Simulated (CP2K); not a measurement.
# C4H8O (SMILES C=COCC) at AM1

What is the vertical singlet–triplet gap of C4H8O at AM1? 

The calculation is run with CP2K 2026.2.

6 further runs of the same task are left out: 4 that didn't finish, 2 set aside as unsound or not needed.

## Step 1: Starting point

The species is C4H8O (13 atoms), meant as a singlet with charge 0. SMILES: `C=COCC`. Geometry: relaxed at PBE0-D4/def2-TZVP. This is one conformer, not always the lowest.

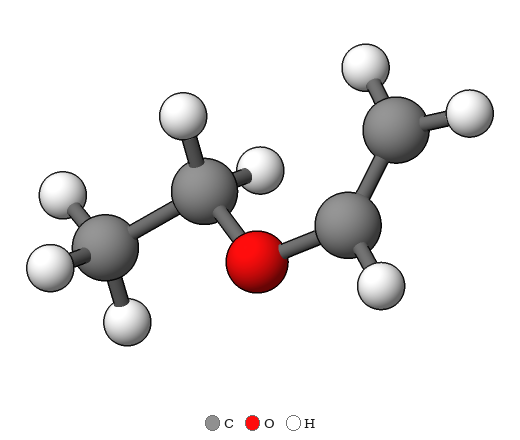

The structure, seen from a chosen angle (carbon grey, oxygen red, hydrogen white).

## Step 2: A single-point energy at AM1

Input file molecule.inp:

```
&GLOBAL
  PROJECT_NAME molecule
  RUN_TYPE ENERGY
  PRINT_LEVEL MEDIUM
&END GLOBAL

&FORCE_EVAL
  METHOD QUICKSTEP
  &DFT
    &QS
      METHOD AM1
      EPS_DEFAULT 1.0E-10
      &SE
        &COULOMB
          CUTOFF [angstrom] 50
          RC_RANGE [angstrom] 0
        &END COULOMB
        &EXCHANGE
          CUTOFF [angstrom] 50
          RC_RANGE [angstrom] 0
        &END EXCHANGE
      &END SE
    &END QS
    &POISSON
      PERIODIC NONE
      POISSON_SOLVER ANALYTIC
    &END POISSON
    &SCF
      SCF_GUESS ATOMIC
      EPS_SCF 1.0E-06
      MAX_SCF 40
      &OT
        MINIMIZER DIIS
        PRECONDITIONER FULL_SINGLE_INVERSE
      &END OT
      &OUTER_SCF
        EPS_SCF 1.0E-06
        MAX_SCF 8
      &END OUTER_SCF
    &END SCF
    &PRINT
      &MOMENTS
        PERIODIC F
        REFERENCE COM
        MAX_MOMENT 1
      &END MOMENTS
      &MO_CUBES
        NLUMO 1
        NHOMO -1
        WRITE_CUBE F
      &END MO_CUBES
      &HIRSHFELD OFF
      &END HIRSHFELD
    &END PRINT
  &END DFT
  &SUBSYS
    &CELL
      ABC 20.5 19.3 20.8
      PERIODIC NONE
    &END CELL
    &COORD
      C     -1.483900    -0.016700     1.648800
      C     -0.811000    -1.000500     1.057900
      O      0.079700    -0.912700     0.056400
      C      0.349000     0.382600    -0.445700
      C      1.365300     0.257100    -1.549500
      H     -2.168100    -0.264800     2.447900
      H     -1.385600     1.024600     1.375300
      H     -0.934800    -2.035500     1.359300
      H     -0.583600     0.829500    -0.813200
      H      0.723000     1.016100     0.368600
      H      2.290500    -0.184700    -1.175100
      H      0.984800    -0.372200    -2.356100
      H      1.595100     1.242500    -1.959900
    &END COORD
    &TOPOLOGY
      &CENTER_COORDINATES
      &END CENTER_COORDINATES
    &END TOPOLOGY
  &END SUBSYS
&END FORCE_EVAL
```

Run with:

```bash
$ OMP_NUM_THREADS=1 cp2k.psmp -i molecule.inp -o molecule.out
```

The program printed:

```text
CP2K| version string:                                       CP2K version 2026.2
 CP2K| Input file name                                              molecule.inp

 GLOBAL| Basis set file name                                           BASIS_SET
 GLOBAL| Potential file name                                           POTENTIAL
 GLOBAL| Coordinate file name                                      __STD_INPUT__
 GLOBAL| Method name                                                        CP2K
 GLOBAL| Project name                                                   molecule
 GLOBAL| Run type                                                         ENERGY
 GLOBAL| FFT library                                                       FFTW3
 GLOBAL| Diagonalization library                                       ScaLAPACK
 GLOBAL| Global print level                                               MEDIUM
 GLOBAL| Total number of message passing processes                             1
 GLOBAL| Number of threads for this process                                    1
 GLOBAL| CPU model name                                                  UNKNOWN

 CELL| Volume [angstrom^3]:                                          8229.520000
 CELL| Vector a [angstrom]:      20.500     0.000     0.000   |a| =    20.500000
 CELL| Vector b [angstrom]:       0.000    19.300     0.000   |b| =    19.300000
 CELL| Vector c [angstrom]:       0.000     0.000    20.800   |c| =    20.800000
 CELL| Angle (b,c), alpha [degree]:                                    90.000000
 CELL| Angle (a,c), beta  [degree]:                                    90.000000
 CELL| Angle (a,b), gamma [degree]:                                    90.000000
 CELL| Numerically orthorhombic:                                             YES
 CELL| Periodicity                                                          NONE

 GENERATE|  Preliminary Number of Bonds generated:                             0
 GENERATE|  Achieved consistency in connectivity generation.

                                   2008 - 2015

 SEMIEMPIRICAL|                             Coulomb Integral cutoff/taper values
 SEMIEMPIRICAL| Cutoff [a.u.]                                             94.486
 SEMIEMPIRICAL| Taper  [a.u.]                                             94.486
 SEMIEMPIRICAL| Range  [a.u.]                                              0.000

 SEMIEMPIRICAL|                            Exchange Integral cutoff/taper values
 SEMIEMPIRICAL| Cutoff [a.u.]                                             94.486
 SEMIEMPIRICAL| Taper  [a.u.]                                             94.486
 SEMIEMPIRICAL| Range  [a.u.]                                              0.000

 ATOMIC KIND INFORMATION

  1. Atomic kind: C                                     Number of atoms:       4

     Orbital Basis Set                                             Carbon_STO-6G

       Number of orbital shell sets:                                           2
       Number of orbital shells:                                               2
       Number of primitive Cartesian functions:                               12
       Number of Cartesian basis functions:                                    4
       Number of spherical basis functions:                                    4
       Norm type:                                                              2

     AE Potential information for                                         Carbon
       Gaussian exponent of the core charge distribution:               3.373250
       Electronic configuration (s p d ...):                       2   2   0   0

  2. Atomic kind: O                                     Number of atoms:       1

     Orbital Basis Set                                             Oxygen_STO-6G

       Number of orbital shell sets:                                           2
       Number of orbital shells:                                               2
       Number of primitive Cartesian functions:                               12
       Number of Cartesian basis functions:                                    4
       Number of spherical basis functions:                                    4
       Norm type:                                                              2

     AE Potential information for                                         Oxygen
       Gaussian exponent of the core charge distribution:               3.753049
       Electronic configuration (s p d ...):                       2   4   0   0

  3. Atomic kind: H                                     Number of atoms:       8

     Orbital Basis Set                                           Hydrogen_STO-6G

       Number of orbital shell sets:                                           1
       Number of orbital shells:                                               1
       Number of primitive Cartesian functions:                                6
       Number of Cartesian basis functions:                                    1
       Number of spherical basis functions:                                    1
       Norm type:                                                              2

     AE Potential information for                                       Hydrogen
       Gaussian exponent of the core charge distribution:              12.500000
       Electronic configuration (s p d ...):                       1   0   0   0

 MOLECULE KIND INFORMATION

 All atoms are their own molecule, skipping detailed information

 TOTAL NUMBERS AND MAXIMUM NUMBERS

  Total number of            - Atomic kinds:                                   3
                             - Atoms:                                         13
                             - Shell sets:                                    18
                             - Shells:                                        18
                             - Primitive Cartesian functions:                108
                             - Cartesian basis functions:                     28
                             - Spherical basis functions:                     28

  Maximum angular momentum of the orbital basis functions:                     1

 MODULE QUICKSTEP: ATOMIC COORDINATES IN ANGSTROM

   Atom Kind Element         X             Y             Z       Z(eff)     Mass
      1    1 C     6      8.704900     10.029800     12.002900   4.0000  12.0107
      2    1 C     6      9.377800      9.046000     11.412000   4.0000  12.0107
      3    2 O     8     10.268500      9.133800     10.410500   6.0000  15.9994
      4    1 C     6     10.537800     10.429100      9.908400   4.0000  12.0107
      5    1 C     6     11.554100     10.303600      8.804600   4.0000  12.0107
      6    3 H     1      8.020700      9.781700     12.802000   1.0000   1.0079
[... 5 lines of this table left out ...]
     12    3 H     1     11.173600      9.674300      7.998000   1.0000   1.0079
     13    3 H     1     11.783900     11.289000      8.394200   1.0000   1.0079

 SCF PARAMETERS         Density guess:                                    ATOMIC
                        --------------------------------------------------------
                        max_scf:                                              40
                        max_scf_history:                                       0
                        max_diis:                                              4
                        --------------------------------------------------------
                        eps_scf:                                        1.00E-06
                        eps_scf_history:                                0.00E+00
                        eps_diis:                                       0.00E+00
                        eps_eigval:                                     1.00E-05
                        --------------------------------------------------------
                        level_shift [a.u.]:                             0.000000
                        --------------------------------------------------------
                        Outer loop SCF in use
                        No variables optimised in outer loop
                        eps_scf                                         1.00E-06
                        max_scf                                                8
                        No outer loop optimization
                        step_size                                       5.00E-01

 PW_GRID| Information for grid number                                          1
 PW_GRID| Cutoff [a.u.]                                                      1.0
 PW_GRID| spherical cutoff:                                                   NO
 PW_GRID|   Bounds   1             -9       8                Points:          18
 PW_GRID|   Bounds   2             -9       8                Points:          18
 PW_GRID|   Bounds   3             -9       8                Points:          18
 PW_GRID| Volume element (a.u.^3)   9.523         Volume (a.u.^3)     55535.5544
 PW_GRID| Grid span                                                    FULLSPACE

 POISSON| Solver                                                        ANALYTIC
 POISSON| Periodicity                                                       NONE

 Extrapolation method: initial_guess

 Number of electrons:                                                         30
 Number of occupied orbitals:                                                 15
 Number of molecular orbitals:                                                15

 Number of orbital functions:                                                 28
 Number of independent orbital functions:                                     28

 SCF WAVEFUNCTION OPTIMIZATION

  ----------------------------------- OT ---------------------------------------
  Minimizer      : DIIS                : direct inversion
                                         in the iterative subspace
                                         using   7 DIIS vectors
                                         safer DIIS on
  Preconditioner : FULL_SINGLE_INVERSE : inversion of
                                         H + eS - 2*(Sc)(c^T*H*c+const)(Sc)^T
  Precond_solver : DEFAULT
  stepsize       :    0.08000000                  energy_gap     :    0.08000000
  eps_taylor     :   0.10000E-15                  max_taylor     :             4
  ----------------------------------- OT ---------------------------------------

  Step     Update method      Time    Convergence         Total energy    Change
  ------------------------------------------------------------------------------
     1 OT DIIS     0.80E-01    0.0     0.27833813       -27.3027809143 -2.73E+01
     2 OT DIIS     0.80E-01    0.0     0.19901310       -29.5888134763 -2.29E+00
     3 OT DIIS     0.80E-01    0.0     0.16933835       -30.6534501928 -1.06E+00
     4 OT DIIS     0.80E-01    0.0     0.16537945       -31.0252944575 -3.72E-01
     5 OT DIIS     0.80E-01    0.0     0.11289981       -31.8704241119 -8.45E-01
     6 OT DIIS     0.80E-01    0.0     0.12189709       -32.1995909790 -3.29E-01
[... 32 lines of this table left out ...]
    39 OT DIIS     0.80E-01    0.0     0.00041452       -34.6232049129 -2.67E-05
    40 OT DIIS     0.80E-01    0.0     0.00037289       -34.6232189458 -1.40E-05

  Leaving inner SCF loop after reaching    40 steps.

  Core-core repulsion energy [eV]:                           2356.63974682948901
  Core Hamiltonian energy [eV]:                             -1476.36670193341092
  Two-electron integral energy [eV]:                        -3644.83749196055305
  Electronic energy [eV]:                                   -3298.78544791368722

  Total energy [eV]:                                         -942.14570108419809

  Atomic reference energy [eV]:                               940.83365026569800
  Heat of formation [kcal/mol]:                               -30.25661305512959

  outer SCF iter =    1 RMS gradient =   0.37E-03 energy =        -34.6232189458

  ----------------------------------- OT ---------------------------------------
  Minimizer      : DIIS                : direct inversion
                                         in the iterative subspace
                                         using   7 DIIS vectors
                                         safer DIIS on
  Preconditioner : FULL_SINGLE_INVERSE : inversion of
                                         H + eS - 2*(Sc)(c^T*H*c+const)(Sc)^T
  Precond_solver : DEFAULT
  stepsize       :    0.08000000                  energy_gap     :    0.08000000
  eps_taylor     :   0.10000E-15                  max_taylor     :             4
  ----------------------------------- OT ---------------------------------------

  Step     Update method      Time    Convergence         Total energy    Change
  ------------------------------------------------------------------------------
     1 OT DIIS     0.80E-01    0.0     0.00109849       -34.6232308378 -1.19E-05
     2 OT DIIS     0.80E-01    0.0     0.00086549       -34.6232669492 -3.61E-05
     3 OT DIIS     0.80E-01    0.0     0.00035007       -34.6233268600 -5.99E-05
     4 OT DIIS     0.80E-01    0.0     0.00016931       -34.6233375976 -1.07E-05
     5 OT DIIS     0.80E-01    0.0     0.00007685       -34.6233403656 -2.77E-06
     6 OT DIIS     0.80E-01    0.0     0.00004121       -34.6233409142 -5.49E-07
[... 5 lines of this table left out ...]
    12 OT DIIS     0.80E-01    0.0     0.00000100       -34.6233411503 -2.71E-10
    13 OT DIIS     0.80E-01    0.0     0.00000048       -34.6233411504 -9.37E-11

  *** SCF run converged in    13 steps ***

  Core-core repulsion energy [eV]:                           2356.63974682948901
  Core Hamiltonian energy [eV]:                             -1476.40383299599603
  Two-electron integral energy [eV]:                        -3644.76988054524963
  Electronic energy [eV]:                                   -3298.78877326862084

  Total energy [eV]:                                         -942.14902643913183

  Atomic reference energy [eV]:                               940.83365026569800
  Heat of formation [kcal/mol]:                               -30.33329756771071

  outer SCF iter =    2 RMS gradient =   0.48E-06 energy =        -34.6233411504
  outer SCF loop converged in   2 iterations or   53 steps

 POPULATION ANALYSIS

  # Atom   Element   Kind        Atomic population                    Net charge
       1      C         1                 4.351243                     -0.351243
       2      C         1                 4.001751                     -0.001751
       4      C         1                 4.020402                     -0.020402
       5      C         1                 4.212226                     -0.212226
       3      O         2                 6.212073                     -0.212073
       6      H         3                 0.875036                      0.124964
[... 5 lines of this table left out ...]
      12      H         3                 0.913285                      0.086715
      13      H         3                 0.917414                      0.082586
 # Total charge                          30.000000                      0.000000

 SE_DIPOLE| Dipole type                                             non-periodic
 SE_DIPOLE| Moment [a.u.]          -0.03877557      -0.31395337       0.09122143
 SE_DIPOLE| Moment [Debye]         -0.09855765      -0.79798980       0.23186172
 SE_DIPOLE| Derivative [a.u.]       0.00000000       0.00000000       0.00000000

 *** WARNING in qs_scf_post_se.F:140 :: Printing of MO cube files not ***
 *** implemented for Semi-Empirical method.                           ***

 ENERGY| Total FORCE_EVAL ( QS ) energy [hartree]            -34.623341150366777

 MEMORY| Estimated peak process memory [MiB]                                 139

 -------------------------------------------------------------------------------
 ----                             MULTIGRID INFO                            ----
 -------------------------------------------------------------------------------
 total grid count     :           930              cutoff [a.u.]            1.00

 -------------------------------------------------------------------------------
 -                                                                             -
 -                                T I M I N G                                  -
 -                                                                             -
 -------------------------------------------------------------------------------
 SUBROUTINE                       CALLS  ASD         SELF TIME        TOTAL TIME
                                MAXIMUM       AVERAGE  MAXIMUM  AVERAGE  MAXIMUM
 CP2K                                 1  1.0    0.003    0.003    0.435    0.435
 qs_energies                          1  2.0    0.000    0.000    0.428    0.428
 scf_env_do_scf                       1  3.0    0.000    0.000    0.425    0.425
 scf_env_do_scf_inner_loop           53  4.0    0.003    0.003    0.413    0.413
 qs_scf_new_mos                      53  5.0    0.000    0.000    0.369    0.369
 qs_scf_loop_do_ot                   53  6.0    0.000    0.000    0.368    0.368
 ot_scf_mini                         53  7.0    0.000    0.000    0.350    0.350
 dbcsr_multiply_generic            1077 10.2    0.019    0.019    0.313    0.313
 ot_mini                             53  8.0    0.000    0.000    0.235    0.235
 qs_ot_get_derivative                53  9.0    0.000    0.000    0.193    0.193
 make_m2s                          2154 11.2    0.009    0.009    0.127    0.127
 qs_ot_get_derivative_diag           39 10.0    0.001    0.001    0.115    0.115
 multiply_cannon                   1077 11.2    0.055    0.055    0.091    0.091
 qs_ot_get_p                         55  7.9    0.000    0.000    0.084    0.084
 make_images                       2154 12.2    0.025    0.025    0.069    0.069
 -------------------------------------------------------------------------------

 -------------------------------------------------------------------------------
```

Run time: 0.68 s. Hardware: 1 thread of Arm Neoverse V1, shared host.

(Continued in part 2 of 2.)
